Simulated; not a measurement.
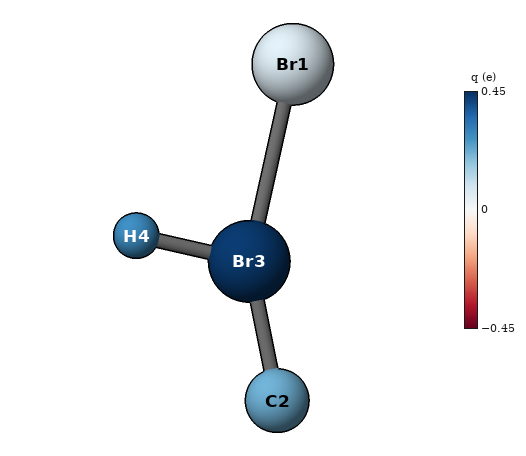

Atoms are coloured by their Mulliken charges. Charge +1, singlet. The computed structure is the end point of a PBE-D4/def2-SVP optimisation. No frequency run is at hand to confirm it as a minimum. Level of theory: RKS PBE-D4/def2-SVP.

List the Mulliken charges.

| atom | value (e) |
| --- | --- |
| Br1 | 0.07 |
| C2 | 0.22 |
| Br3 | 0.43 |
| H4 | 0.28 |

Mulliken values depend strongly on the basis set and can even reverse the polarity of a bond.

The run behind this (4 atoms in its input) took 9.5 s on 2 threads of Intel Xeon Platinum 8259CL. The host was shared with other jobs. The program was a development build.
